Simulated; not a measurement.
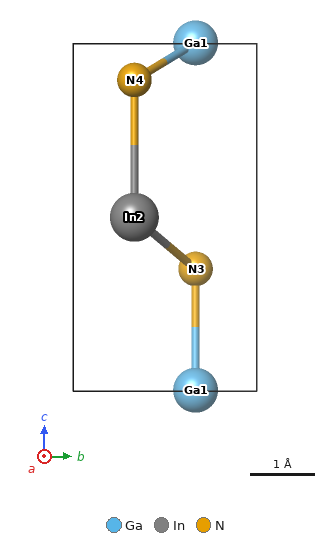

Fig. 1: The input geometry (ball-and-stick view of the cell of the calculation, along the a axis; atoms are numbered from 1 in the order of the input). An atom can appear more than once, as a periodic image.

## InGaN2: single-point calculation

System: InGaN2 (4 atoms in the cell).
Method: DFT, PBEsol, plane waves, PAW, no spin polarisation.

The structure was built on a prototype by a generator; it need not be a known phase. Some settings of this run were made unusual or wrong on purpose. The geometry comes from this level: r2SCAN. Figures and captions count atoms from 1; the log counts them from 0 in places.

Input:
```yaml
crystal:
  lattice:
    - [3.3593858852, 0.0, 0.0]
    - [-1.6796929426, 2.9093135177, 0.0]
    - [0.0, 0.0, 5.5048038233]
  atoms:
    - { symbol: Ga, position: [0.3333333333, 0.6666666667, 0.0024208225] }
    - { symbol: In, position: [0.6666666667, 0.3333333333, 0.5002698742] }
    - { symbol: "N", position: [0.3333333333, 0.6666666667, 0.3516954175] }
    - { symbol: "N", position: [0.6666666667, 0.3333333333, 0.8956138858] }
kpoints:
  mp_grid: { grid: [12, 12, 4] }
hamiltonian:
  xc: pbesol
scf:
  occupations: { method: fixed }
output:
  optics:
    e_range: [0.5, 10]
    de: 0.2
    sigma: 5
    scissors: 0
    scheme: gaussian
    bands: { spectra_wanted_up_to: 10 }
  write_density: true
  write_potential: true
  elf: true
  volumetric_format: npy
```

Hardware: 4 threads of Intel Xeon (Sapphire Rapids), 16 GiB of memory available, shared host.

Run as:
```bash
dft run input.yaml --threads 4 --pin off --max-ram 3686MiB --backend cpu --events-out ev --progress --plain --runs-dir out
```

What the program printed:
```
Engine: dft, x86_64-unknown-linux-gnu
Pseudopotentials: kind: paw
Pseudopotential: Ga, paw, valence charge 13, recommended cutoff 420 eV (normal), Ga.paw
Pseudopotential: In, paw, valence charge 13, recommended cutoff 420 eV (normal), In.paw
Pseudopotential: N, paw, valence charge 5, recommended cutoff 420 eV (normal), N.paw
Functional definition: PBEsol
  exchange = pbesol_x
  correlation = pbesol_c
Crystal: 4 atoms, lattice volume = 53.801 Å³
Basis set: ecut = 420 eV, 1099 PW (Γ)
Bands: 22, of which v1, the nominal top of the filled ones, is band 18 counted from 1 (17 counted from 0)
Symmetry: 6 space group operations
Space group: P3m1 (ITA 156), of the structure as read, at distance tolerance 3.8e-5 Å
k-points: 69 of 576 (time reversal used)
Non-local potential: Ga, projectors of the file, l = 0: 2, l = 1: 2, l = 2: 3, l = 3: 1
Non-local potential: In, projectors of the file, l = 0: 2, l = 1: 2, l = 2: 2, l = 3: 2
Non-local potential: N, projectors of the file, l = 0: 2, l = 1: 2, l = 2: 1
PAW form: soft (Blöchl's): semilocal exchange-correlation on the pseudo side does not see the compensation charge
PAW frozen core: Ga, regenerated for the run's functional, and the local potential with it (the file was generated under x = pbe(κ = 0.804, μ = 0.2195149727645171), c = pbe(β = 0.06672455060314922))
PAW frozen core: In, regenerated for the run's functional, and the local potential with it (the file was generated under x = pbe(κ = 0.804, μ = 0.2195149727645171), c = pbe(β = 0.06672455060314922))
PAW frozen core: N, regenerated for the run's functional, and the local potential with it (the file was generated under x = pbe(κ = 0.804, μ = 0.2195149727645171), c = pbe(β = 0.06672455060314922))
PAW one-centre angular grid: Ga, 590 points (default); XC on 64 Gauss nodes
PAW one-centre angular grid: In, 590 points (default); XC on 64 Gauss nodes
PAW one-centre angular grid: N, 110 points (default); XC on 64 Gauss nodes
Initial density: superposition of atomic densities (neutral atoms: chi_scale 0, normalization atom), corrected by the library's trained network
Initial wavefunctions: pseudopotential atomic-orbital guess
Functional: x = pbesol(κ = 0.804, μ = 0.12345679012345678), c = pbesol(β = 0.046)
SCF iter   1: F=—  HF=-10026.449933 eV  |F-HF|=—  |Δ(HF+E_count)|=         —  Δρ=1.37e-2  dr2=1.08e-1  ethr=1.77e-3  ⟨swp⟩=4.9  Hψ=5529  notcnv=0  defer=127
preconditioner: auto → Resta (q_TF=auto, 2.552 Å⁻¹)  ε∞=4.9  [insulator: Δε(μ)=0.199 eV  Ē_g=15.446 eV  n_scr=22 (ndim 8)  ℏωp=30.4 eV  f_vac=0.011  ε∞_Penn≈4.9]
SCF iter   2: F=—  HF=-10026.421655 eV  |F-HF|=—  |Δ(HF+E_count)|=   2.83e-2  Δρ=2.27e-3  dr2=2.19e-3  ethr=2.99e-4  ⟨swp⟩=2.0  Hψ=2425  notcnv=0  defer=136
SCF iter   3: F=—  HF=-10026.421284 eV  |F-HF|=—  |Δ(HF+E_count)|=   3.72e-4  Δρ=1.05e-3  dr2=5.45e-4  ethr=6.09e-6  ⟨swp⟩=2.0  Hψ=2395  notcnv=0  defer=138
SCF iter   4: F=—  HF=-10026.421257 eV  |F-HF|=—  |Δ(HF+E_count)|=   2.67e-5  Δρ=4.20e-4  dr2=1.11e-4  ethr=1.51e-6  ⟨swp⟩=2.8  Hψ=2796  notcnv=0  defer=124
SCF iter   5: F=—  HF=-10026.421249 eV  |F-HF|=—  |Δ(HF+E_count)|=   7.81e-6  Δρ=1.59e-4  dr2=1.37e-5  ethr=3.09e-7  ⟨swp⟩=2.0  Hψ=2621  notcnv=0  defer=3
SCF iter   6: F=—  HF=-10026.421257 eV  |F-HF|=—  |Δ(HF+E_count)|=   8.14e-6  Δρ=4.69e-5  dr2=1.14e-6  ethr=3.80e-8  ⟨swp⟩=2.0  Hψ=2561  notcnv=0
SCF iter   7: F=—  HF=-10026.421257 eV  |F-HF|=—  |Δ(HF+E_count)|=   7.48e-7  Δρ=1.54e-5  dr2=1.31e-7  ethr=3.17e-9  ⟨swp⟩=2.0  Hψ=2663  notcnv=0
SCF iter   8: F=—  HF=-10026.421256 eV  |F-HF|=—  |Δ(HF+E_count)|=   4.06e-8  Δρ=5.51e-6  dr2=1.42e-8  ethr=3.65e-10  ⟨swp⟩=2.0  Hψ=2726  notcnv=0
SCF iter   9: F=—  HF=-10026.421256 eV  |F-HF|=—  |Δ(HF+E_count)|=   8.55e-9  Δρ=1.23e-6  dr2=1.10e-9  ethr=3.96e-11  ⟨swp⟩=2.0  Hψ=2581  notcnv=0
SCF iter  10: F=—  HF=-10026.421256 eV  |F-HF|=—  |Δ(HF+E_count)|=  4.07e-10  Δρ=2.42e-7  dr2=3.50e-11  ethr=3.05e-12  ⟨swp⟩=3.0  Hψ=2744  notcnv=0
SCF iter  11: F=—  HF=-10026.421256 eV  |F-HF|=—  |Δ(HF+E_count)|=  1.27e-11  Δρ=1.39e-7  dr2=1.02e-11  ethr=1.00e-12  ⟨swp⟩=4.1  Hψ=4939  notcnv=0
SCF iter  12: F=-10026.421256 eV  HF=-10026.421256 eV  |F-HF|=1.82e-12  |Δ(HF+E_count)|=  3.64e-12  Δρ=4.84e-8  dr2=1.36e-12  ethr=1.00e-12  ⟨swp⟩=3.0  Hψ=3256  notcnv=0
SCF 1 converged in 12 iterations: F = -10026.421256 eV  dr2 = 1.36e-12
  greatest PAW one-centre occupation: 0.995 electrons in one spin orbital (limit 2), on the Ga atom at site 0 (counted from 0), in its partial waves of l = 2
```

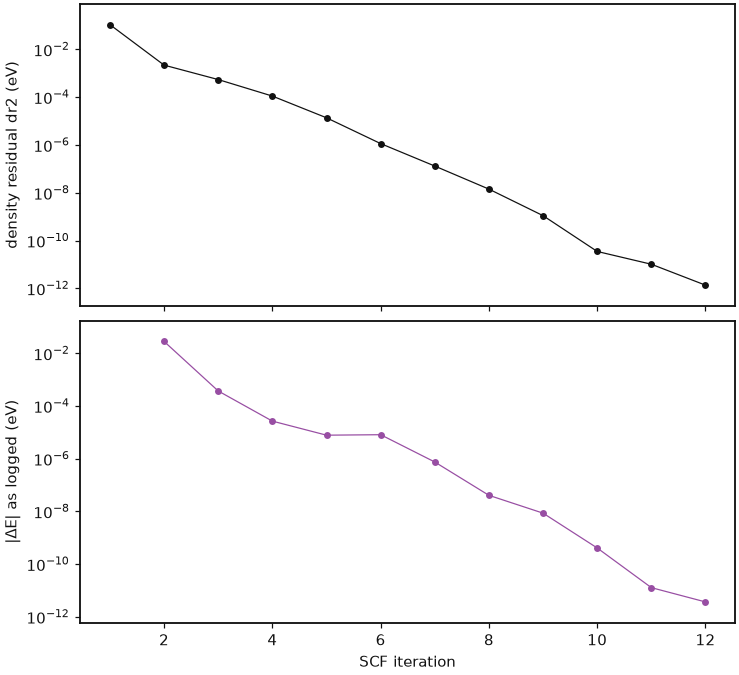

Fig. 2: Convergence of the self-consistent field: density residual dr2 and size of the energy change against the SCF iteration. The residual falls at every step.

```
NSCF: frozen V_eff on 69 k-points
Optics k sum: 0 of 69 k-points
Optics k sum: 4 of 69 k-points
Optics k sum: 7 of 69 k-points
Optics k sum: 11 of 69 k-points
Optics k sum: 14 of 69 k-points
Optics k sum: 18 of 69 k-points
Optics k sum: 21 of 69 k-points
Optics k sum: 25 of 69 k-points
Optics k sum: 28 of 69 k-points
Optics k sum: 32 of 69 k-points
Optics k sum: 35 of 69 k-points
Optics k sum: 38 of 69 k-points
Optics k sum: 42 of 69 k-points
Optics k sum: 45 of 69 k-points
Optics k sum: 49 of 69 k-points
Optics k sum: 52 of 69 k-points
Optics k sum: 56 of 69 k-points
Optics k sum: 59 of 69 k-points
Optics k sum: 63 of 69 k-points
Optics k sum: 66 of 69 k-points
Optics k sum: 69 of 69 k-points
Optics k sum: 0 of 69 k-points
Optics k sum: 4 of 69 k-points
Optics k sum: 7 of 69 k-points
Optics k sum: 11 of 69 k-points
Optics k sum: 14 of 69 k-points
Optics k sum: 18 of 69 k-points
Optics k sum: 21 of 69 k-points
Optics k sum: 25 of 69 k-points
Optics k sum: 28 of 69 k-points
Optics k sum: 32 of 69 k-points
Optics k sum: 35 of 69 k-points
Optics k sum: 38 of 69 k-points
Optics k sum: 42 of 69 k-points
Optics k sum: 45 of 69 k-points
Optics k sum: 49 of 69 k-points
Optics k sum: 52 of 69 k-points
Optics k sum: 56 of 69 k-points
Optics k sum: 59 of 69 k-points
Optics k sum: 63 of 69 k-points
Optics k sum: 66 of 69 k-points
Optics k sum: 69 of 69 k-points
output.optics: what the bands over the 55 summed would add to eps1, eps2 and the energy-loss function is held between a lower and an upper bound (4 Lanczos steps). eps1, eps2 and their loss function (loss_summed_bands) are given on every row as the summed bands alone make them. Along an axis, on a row where the two bounds hold the loss function to about 1 % of the greater of itself and 0.5 % of |1/eps|, its cell (loss_completed) is given, with the completed eps1 and eps2 that it is formed of (a cell that is left empty reads nan in the table and null in the record). The two bounds hold it so along every axis on all 48 rows up to 10.000 eV. The run works to bound the rows up to 10.000 eV and no higher ones: a peak of the loss function over that energy may be left empty with no warning. To have the run work for it, set output.optics.bands.spectra_wanted_up_to to a higher energy. perfect_screening_sum, loss_f_sum_n_eff and, beside carriers, perfect_screening_limit are those of loss_summed_bands: over the bounded function the two sums would run over rows that are not all bounded, and lack what the bands left out lay past the top of the energy grid. Bounded is said of the bands left out alone, which are those that the basis at basis.ecutwfc holds: it says nothing of that cutoff, of the k-point mesh, of what the sum inside its cells errs by (eps2_relative_error), of the factors of all_electron_strengths, nor of how far the SCF is converged. The bands left out are taken at the k-points, and what their mean over the points' cells stands off that by is in neither bound: the run's estimate of it, which the test of a row counts in, is 0.01 % of |eps| at the most among the values given; where the mean stood off by over 0.5 % the points' spread read 0.1 to 3 times that
SCF converged after 12 iterations
Free energy (F): -10026.421256 eV
Harris-Foulkes:  -10026.421256 eV  (|F-HF|=1.82e-12)
Internal energy: -10026.421256 eV  (E = F + TS)
E sigma→0 (E₀):  -10026.421256 eV
Fermi energy:    9.583450 eV
--- Per-component energies (eV) ---
  E_band       = -12.670459
  E_kinetic    = 619.306128
  E_local      = -3255.914982  (includes V_loc(G=0)·N_el)
  E_nonlocal   = 891.938708
  E_hartree    = 1402.141334
  E_xc         = -399.142737
  E_vxc        = -307.948728  (∫ρ·V_xc dr)
  E_paw        = -6285.779325  (= ΣΔE_a)
  E_vpaw       = -764.334390  (= ΣTr[D̂ρ^β])
  E_aug_tail   = 0.000136  (compensation charges beyond the density's cutoff)
  E_ewald      = -3000.125597
  E_core_change = 1.155078  (= ΣΔE_core)
  E_smearing   = -0.000000  (= −TS)
  E_closure    = 0.000000  (closes the sum)
  Σ components = -10026.421256   (vs F -10026.421256, Δ=0.00e0)
--- Band table (eV; the first three rows and the last of 69) ---
  k-point 0: bands = ["-5.7529", "-5.4090", "-4.1082", "-4.1082", "-4.0472", "-3.9502", "-3.9502", "-3.7721", "-3.7721", "-3.3717", "-3.3717", "-2.0866", "2.9356", "8.3725", "8.3725", "9.2621", "9.5835", "9.5835", "9.8867", "12.8440", "16.9944", "18.5838"]
  k-point 1: bands = ["-5.6758", "-5.3831", "-4.1086", "-4.1086", "-3.9574", "-3.9574", "-3.9428", "-3.7631", "-3.7631", "-3.3737", "-3.3737", "-2.6163", "3.8300", "7.7118", "8.4787", "8.4787", "9.4673", "9.4673", "11.2305", "12.8441", "16.5743", "18.6010"]
  k-point 2: bands = ["-5.6007", "-5.3493", "-4.1088", "-4.1088", "-3.9648", "-3.9648", "-3.7542", "-3.7542", "-3.6151", "-3.3759", "-3.3759", "-3.3182", "5.4631", "5.9663", "8.6176", "8.6176", "9.3167", "9.3167", "12.1375", "12.7505", "16.0513", "18.0933"]
  k-point 68: bands = ["-5.5791", "-5.1537", "-4.0266", "-3.9972", "-3.9943", "-3.9387", "-3.6537", "-3.5628", "-3.4787", "-3.4372", "-2.0482", "-1.2182", "3.4958", "4.1907", "5.5013", "6.0361", "7.7692", "8.3222", "14.8708", "14.9469", "15.3709", "16.6043"]
```

File rho_z.tsv:
```
# z_ang	rho[e/angstrom^3]
# format = dft-planar-average/11
# lattice	3.359385885	0.000000000	0.000000000
# lattice	-1.679692943	2.909313518	0.000000000
# lattice	0.000000000	0.000000000	5.504803823
# sites	4
# site	31	-0.000000000	1.939542345	0.013326153
# site	49	1.679692943	0.969771173	2.753887516
# site	7	-0.000000000	1.939542345	1.936014279
# site	7	1.679692943	0.969771173	4.930178743
0.000000	2.002134e0
0.137620	1.686280e0
0.275240	1.059314e0
0.412860	5.603727e-1
0.550480	3.082105e-1
0.688100	2.055225e-1
0.825721	1.672299e-1
0.963341	1.615480e-1
1.100961	1.803806e-1
1.238581	2.236872e-1
1.376201	2.946424e-1
1.513821	3.932125e-1
1.651441	5.041585e-1
1.789061	6.059674e-1
1.926681	6.943237e-1
2.064301	7.810746e-1
2.201922	8.815514e-1
2.339542	1.007408e0
2.477162	1.152780e0
2.614782	1.271822e0
2.752402	1.293443e0
2.890022	1.179209e0
3.027642	9.568874e-1
3.165262	6.953810e-1
3.302882	4.613522e-1
3.440502	2.927902e-1
3.578122	1.949323e-1
3.715743	1.503770e-1
3.853363	1.386944e-1
3.990983	1.493313e-1
4.128603	1.807840e-1
4.266223	2.360809e-1
4.403843	3.196717e-1
4.541463	4.294065e-1
4.679083	5.460713e-1
4.816703	6.519030e-1
4.954323	7.606543e-1
5.091944	9.379874e-1
5.229564	1.285377e0
5.367184	1.763230e0
```

File v_z.tsv:
```
# z_ang	v_es[eV]	v_tot[eV]
# format = dft-planar-average/11
# xc	pbesol
# density_cutoff_ev	1680
# datasets	Ga=:simpson_from_first_knot:soft:shift=-1252651	In=:simpson_from_first_knot:soft:shift=-803670	N=:simpson_from_first_knot:soft:shift=-194789
# lattice	3.359385885	0.000000000	0.000000000
# lattice	-1.679692943	2.909313518	0.000000000
# lattice	0.000000000	0.000000000	5.504803823
# sites	4
# site	31	-0.000000000	1.939542345	0.013326153
# site	49	1.679692943	0.969771173	2.753887516
# site	7	-0.000000000	1.939542345	1.936014279
# site	7	1.679692943	0.969771173	4.930178743
0.000000	2.897779e0	-9.751837e0
0.137620	4.100938e0	-7.911562e0
0.275240	4.934825e0	-6.290476e0
0.412860	5.825996e0	-4.516411e0
0.550480	7.004783e0	-2.430310e0
0.688100	8.467041e0	-2.303604e-1
0.825721	1.005367e1	1.686895e0
0.963341	1.132983e1	2.967477e0
1.100961	1.198460e1	3.503983e0
1.238581	1.185716e1	3.030065e0
1.376201	1.068209e1	1.228921e0
1.513821	8.638669e0	-1.558507e0
1.651441	6.193057e0	-4.764470e0
1.789061	3.697610e0	-7.989423e0
1.926681	1.349236e0	-1.105507e1
2.064301	-4.961438e-1	-1.362032e1
2.201922	-1.536350e0	-1.531137e1
2.339542	-1.782753e0	-1.601353e1
2.477162	-1.526684e0	-1.595143e1
2.614782	-1.173117e0	-1.550846e1
2.752402	-9.768798e-1	-1.498327e1
2.890022	-6.388682e-1	-1.409977e1
3.027642	1.629675e-1	-1.252771e1
3.165262	1.498791e0	-1.020644e1
3.302882	3.368221e0	-7.197785e0
3.440502	5.600967e0	-3.842298e0
3.578122	7.896237e0	-6.420148e-1
3.715743	9.812666e0	1.654216e0
3.853363	1.106302e1	2.927871e0
3.990983	1.172614e1	3.541955e0
4.128603	1.190395e1	3.399738e0
4.266223	1.128965e1	2.182788e0
4.403843	9.627207e0	-2.308715e-1
4.541463	7.149719e0	-3.511510e0
4.679083	4.241181e0	-7.190390e0
4.816703	1.591823e0	-1.052515e1
4.954323	-9.818721e-2	-1.278573e1
5.091944	-5.593084e-1	-1.364386e1
5.229564	7.798887e-2	-1.314362e1
5.367184	1.403157e0	-1.167060e1
```

File optics_head.txt:
```
# E[eV]	eps2_xx	eps2_yy	eps2_zz	eps2_xy	eps2_xz	eps2_yz	eps1_xx	eps1_yy	eps1_zz	eps1_xy	eps1_xz	eps1_yz	loss_summed_bands_xx	loss_summed_bands_yy	loss_summed_bands_zz	eps1_completed_xx	eps1_completed_yy	eps1_completed_zz	eps2_completed_xx	eps2_completed_yy	eps2_completed_zz	loss_completed_xx	loss_co
# format = dft-optics/6
# eps_inf(xx yy zz) = 6.946850 6.946850 7.205437
# eps_inf_bands = all
# eps_inf_summed_bands(xx yy zz) = 6.864948 6.864948 7.124370
# eps_inf_completed(xx yy zz) = 6.946850 6.946850 7.205437
# k_sum = mesh_cells
# eps2_relative_error = 0.0001
# eps_inf_relative_error = 0.0045
# f_sum_n_eff(xx yy zz) = 22.760375 22.760375 22.807622 of n_electrons = 36.000000
# f_sum_n_eff_momentum_only(xx yy zz) = 16.823858 16.823858 16.891887
# loss_f_sum_n_eff(xx yy zz) = 22.760702 22.760702 22.808252
# perfect_screening_sum(xx yy zz) = 0.854332 0.854332 0.859637
# perfect_screening_sum_on_rows(xx yy zz) = 0.854332 0.854332 0.859637
# the maxima of the summed bands' own loss function (the loss_summed_bands columns) are measured between the rows too: peak_sampling_summed_bands says what part of their heights the rows count for, and missed_extrema_summed_bands lists those of which they count for under four fifths, the half width
# peak_sampling_summed_bands_xx(least_part_sampled least_sampled_at_ev n_extrema n_missed) = none
# peak_sampling_summed_bands_yy(least_part_sampled least_sampled_at_ev n_extrema n_missed) = none
# peak_sampling_summed_bands_zz(least_part_sampled least_sampled_at_ev n_extrema n_missed) = none
# peak_sampling_completed and missed_extrema_completed say the same of the loss function that is bounded in the bands left out (the loss_completed columns), of its maxima between two points that are bounded alone
# peak_sampling_completed_xx(least_part_sampled least_sampled_at_ev n_extrema n_missed) = none
# peak_sampling_completed_yy(least_part_sampled least_sampled_at_ev n_extrema n_missed) = none
# peak_sampling_completed_zz(least_part_sampled least_sampled_at_ev n_extrema n_missed) = none
# n_bands = 55
# n_bands_set_by = photon_energy
# the loss_summed_bands columns' heights are not shown to be converged in n_bands (drawn for output.optics.bands)
# valid_up_to_ev = 22.564421
# least_direct_gap_ev = 3.032051e-1 at k(fractional) = 0.000000 0.000000 0.000000, k_point = 0, channel = 0, bands = 17 18 (counted from 0)
# evaluated_top_ev = 81.200000
# all_electron_strengths = true
# band_completion = completed
# the eps1, eps2 and loss_summed_bands columns, and eps_inf_summed_bands or eps1_interband_at_0, are the summed bands' own on every row. eps_inf is eps_inf_completed where that is given along all three axes. loss_summed_bands is the loss function of that eps1 and eps2 (beside carriers the total's).
# response = whole
# tolerance = 0.01
# method = lanczos_chains
# lanczos_steps = 4
# chains_run = together
# ended_by = wanted_rows_settled
# boundable_up_to_ev = 22.564421
# wanted_up_to_ev = 10.000000
# the run works to bound the rows up to wanted_up_to_ev and no higher ones, so that a peak of the completed columns over that energy may read nan with no warning: a higher spectra_wanted_up_to under output.optics.bands (a deck at auto types it in the place of auto) has the run work for it too
# change_inside_cells = 0.0001 (estimated)
# the bands left out are taken at the k-points, and what their mean over the points' cells stands off that by is in neither bound: this much, as a part of |eps| at the most among the values given, which the test of a row counts in (under method = linear_solves it holds an estimate of how far a sum a
# bound_at_0(xx yy zz) = bounded bounded bounded
# rows_by_bound_xx(bounded bounds_too_wide limited_by_band_error limited_by_mesh_spread above_boundable_range not_finite) = 48 0 0 0 0 0
# rows_by_bound_yy(bounded bounds_too_wide limited_by_band_error limited_by_mesh_spread above_boundable_range not_finite) = 48 0 0 0 0 0
# rows_by_bound_zz(bounded bounds_too_wide limited_by_band_error limited_by_mesh_spread above_boundable_range not_finite) = 48 0 0 0 0 0
# bounded_ranges_ev_xx = 0.600000-10.000000
# bounded_ranges_ev_yy = 0.600000-10.000000
# bounded_ranges_ev_zz = 0.600000-10.000000
```

What the run reported:

| quantity | value |
| --- | --- |
| outcome | converged |
| space group (tolerance 0.01 Å) | P3m1 (156) |
| electrons treated | 36 |
| free energy | −10026.4213 eV |
| Fermi energy | 9.583 eV |
| gap on the k-point mesh | 0.30 eV |
| wall time | 57 s (CPU time 3.3 min) |
| peak memory | 0.94 GiB |

What went wrong:

Some settings of this run were drawn to be unusual or wrong. It converged; results that depend on the unusual settings are not reference values.
